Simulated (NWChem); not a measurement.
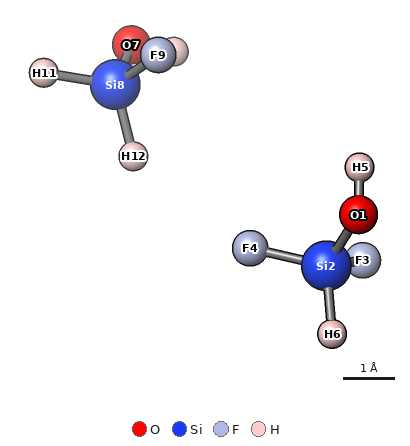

**Figure 1.** The input geometry (ball-and-stick view, seen at a tilt; atoms are numbered from 1 in the order of the input).

## Single-point calculation, with input and output: Si₂H₅O₂F₃

Si₂H₅O₂F₃, computed with MP2/6-31+G*, RHF (NWChem 7.3.0).

**Input file**
```
start m1
memory stack 880 mb heap 220 mb global 1100 mb
charge 0

geometry units angstrom noautosym nocenter noautoz
   O     0.020680    1.148550   -0.548720
   Si    0.114380   -0.225550    0.292880
   F     0.724780   -1.394450   -0.584720
   F    -1.322520   -0.729050    0.729780
   H    -0.484420    1.193650   -1.361820
   H     0.947080    0.006850    1.472580
   O    -5.395330   -3.494910   -2.230300
   Si   -5.286880   -2.405670   -1.023080
   F    -4.970130   -0.949520   -1.594900
   H    -4.598210   -3.763020   -2.689030
   H    -6.611410   -2.368880   -0.376990
   H    -4.179130   -2.728380   -0.093490
end

basis spherical bse
   * library 6-31+G*
end

scf
   thresh 1e-08
   maxiter 80
   print low
end

mp2
   freeze core 15
   tight
end

task mp2
```

Machine: 1 thread of Intel Xeon (Granite Rapids), 16 GiB of memory available, shared host.

Launched with:
```bash
nwchem m1.nw > m1.out
```

**Output**
```
Northwest Computational Chemistry Package (NWChem) 7.3.0
             --------------------------------------------------------

           Job information
           ---------------

    nwchem branch   = 7.3.0
    use scalapack   = T
    input           = m1.nw
    prefix          = m1.
    data base       = ./m1.db
    status          = startup
    nproc           =        1

           Memory information
           ------------------

    heap     =     28835834 doubles =      220.0 Mbytes
    stack    =    115343359 doubles =      880.0 Mbytes
    global   =    144179200 doubles =     1100.0 Mbytes (distinct from heap & stack)
    total    =    288358393 doubles =     2200.0 Mbytes
    verify   = yes
    hardfail = no

           Directory information
           ---------------------

  0 permanent = .
  0 scratch   = .

                                NWChem Input Module
                                -------------------

 Scaling coordinates for geometry "geometry" by  1.889725989
 (inverse scale =  0.529177249)

                             Geometry "geometry" -> ""
                             -------------------------

 Output coordinates in angstroms (scale by  1.889725989 to convert to a.u.)

  No.       Tag          Charge          X              Y              Z
 ---- ---------------- ---------- -------------- -------------- --------------
    1 O                    8.0000     0.02068000     1.14855000    -0.54872000
    2 Si                  14.0000     0.11438000    -0.22555000     0.29288000
    3 F                    9.0000     0.72478000    -1.39445000    -0.58472000
    4 F                    9.0000    -1.32252000    -0.72905000     0.72978000
    5 H                    1.0000    -0.48442000     1.19365000    -1.36182000
    6 H                    1.0000     0.94708000     0.00685000     1.47258000
    7 O                    8.0000    -5.39533000    -3.49491000    -2.23030000
    8 Si                  14.0000    -5.28688000    -2.40567000    -1.02308000
    9 F                    9.0000    -4.97013000    -0.94952000    -1.59490000
   10 H                    1.0000    -4.59821000    -3.76302000    -2.68903000
   11 H                    1.0000    -6.61141000    -2.36888000    -0.37699000
   12 H                    1.0000    -4.17913000    -2.72838000    -0.09349000

      Atomic Mass
      -----------

      O                 15.994910
      Si                27.976930
      F                 18.998400
      H                  1.007825

 Effective nuclear repulsion energy (a.u.)     438.2306470506

            Nuclear Dipole moment (a.u.)
            ----------------------------
        X                 Y               Z
 ---------------- ---------------- ----------------
  -340.9993916804  -171.8231843336   -91.7504864236

            XYZ format geometry
            -------------------
    12
 geometry
 O                     0.02068000     1.14855000    -0.54872000
 Si                    0.11438000    -0.22555000     0.29288000
 F                     0.72478000    -1.39445000    -0.58472000
 F                    -1.32252000    -0.72905000     0.72978000
 H                    -0.48442000     1.19365000    -1.36182000
 H                     0.94708000     0.00685000     1.47258000
 O                    -5.39533000    -3.49491000    -2.23030000
 Si                   -5.28688000    -2.40567000    -1.02308000
 F                    -4.97013000    -0.94952000    -1.59490000
 H                    -4.59821000    -3.76302000    -2.68903000
 H                    -6.61141000    -2.36888000    -0.37699000
 H                    -4.17913000    -2.72838000    -0.09349000

 ==============================================================================
                                internuclear distances
 ------------------------------------------------------------------------------
       center one      |      center two      | atomic units |  angstroms
 ------------------------------------------------------------------------------
    2 Si               |   1 O                |     3.05015  |     1.61407
    3 F                |   2 Si               |     2.99335  |     1.58401
    4 F                |   2 Si               |     2.99334  |     1.58401
    5 H                |   1 O                |     1.81088  |     0.95828
    6 H                |   2 Si               |     2.76384  |     1.46256
    8 Si               |   7 O                |     3.07949  |     1.62960
    9 F                |   8 Si               |     3.01628  |     1.59615
   10 H                |   7 O                |     1.81031  |     0.95798
   11 H                |   8 Si               |     2.78577  |     1.47417
   12 H                |   8 Si               |     2.79998  |     1.48168
 ------------------------------------------------------------------------------
                         number of included internuclear distances:         10
 ==============================================================================

 ==============================================================================
                                 internuclear angles
 ------------------------------------------------------------------------------
        center 1       |       center 2       |       center 3       |  degrees
 ------------------------------------------------------------------------------
    2 Si               |   1 O                |   5 H                |   120.87
    1 O                |   2 Si               |   3 F                |   111.21
    1 O                |   2 Si               |   4 F                |   111.21
    1 O                |   2 Si               |   6 H                |   108.56
    3 F                |   2 Si               |   4 F                |   105.53
    3 F                |   2 Si               |   6 H                |   110.17
    4 F                |   2 Si               |   6 H                |   110.15
    8 Si               |   7 O                |  10 H                |   119.11
    7 O                |   8 Si               |   9 F                |   110.95
    7 O                |   8 Si               |  11 H                |   106.35
    7 O                |   8 Si               |  12 H                |   111.65
    9 F                |   8 Si               |  11 H                |   108.21
    9 F                |   8 Si               |  12 H                |   105.97
   11 H                |   8 Si               |  12 H                |   113.72
 ------------------------------------------------------------------------------
                            number of included internuclear angles:         14
 ==============================================================================

 Summary of "ao basis" -> "" (spherical)
 ------------------------------------------------------------------------------
       Tag                 Description            Shells   Functions and Types
 ---------------- ------------------------------  ------  ---------------------
 *                          6-31+G*                   on all atoms

                      Basis "ao basis" -> "ao basis" (spherical)
                      -----
  [basis functions not shown]

 Summary of "ao basis" -> "ao basis" (spherical)
 ------------------------------------------------------------------------------
       Tag                 Description            Shells   Functions and Types
 ---------------- ------------------------------  ------  ---------------------
 O                          6-31+G*                  8       18   4s3p1d
 Si                         6-31+G*                 10       22   5s4p1d
 F                          6-31+G*                  8       18   4s3p1d
 H                          6-31+G*                  2        2   2s

                                 NWChem SCF Module
                                 -----------------

  ao basis        = "ao basis"
  functions       =   144
  atoms           =    12
  closed shells   =    38
  open shells     =     0
  charge          =   0.00
  wavefunction    = RHF
  input vectors   = atomic
  output vectors  = ./m1.movecs
  use symmetry    = F
  symmetry adapt  = F

 Forming initial guess at       0.0s

 Starting SCF solution at       0.7s

       Final RHF  results
       ------------------

         Total SCF energy =  -1029.085146682580
      One-electron energy =  -2303.628072537988
      Two-electron energy =    836.312278804834
 Nuclear repulsion energy =    438.230647050573

        Time for solution =     37.8s

                   NWChem MP2 Semi-direct Energy/Gradient Module
                   ---------------------------------------------

  Basis functions       =    144
  Molecular orbitals    =    144
  Frozen core           =     15
  Frozen virtuals       =      0
  Active alpha occupied =     23
  Active beta occupied  =     23
  Active alpha virtual  =    106
  Active beta virtual   =    106
  Use MO symmetry       = F
  Use skeleton AO sym   = F

  AO/Fock/Back tols     =   1.0D-11  1.0D-11  1.0D-11

 GA uses MA = F    GA memory limited = T

 Available:
  local mem=  1.26D+08
 global mem=  1.44D+08
 local disk=  0.00D+00
   1 passes of  23:        3145728                     104470                  72342194.
   1 passes of  23: M    126151182           G      144137728           F     123005454.

 Semi-direct pass number   1 of   1  for RHF alpha+beta  at       38.5s
 Done moints_semi at       45.3s
 Done maket at       46.0s
 Done multipass loop at       46.0s

          -------------------------------------------
          SCF energy               -1029.085146682580
          Correlation energy          -1.051662047747
          Singlet pairs               -0.627567316842
          Triplet pairs               -0.424094730904
          Total MP2 energy         -1030.136808730327
          -------------------------------------------

          ---------------------------------------------------
                    Spin Component Scaled (SCS) MP2
          Same spin pairs                     -0.282729820603
          Same spin scaling factor             0.333333333333
          Opposite spin pairs                 -0.768932227144
          Opposite spin scaling fact.          1.200000000000
          SCS-MP2 correlation energy          -1.016961946107
          Total SCS-MP2 energy             -1030.102108628687
          ---------------------------------------------------

 -----------------------
 Task  times  cpu:       46.0s     wall:       46.0s
 Total times  cpu:       46.0s     wall:       46.0s
```

**Results in brief**

- outcome: converged
- total energy: −1030.136809 hartree
- SCF energy: −1029.085147 hartree
- correlation energy: −1.051662 hartree
- basis functions: 144
- wall time: 47 s
- peak memory: 1 GiB
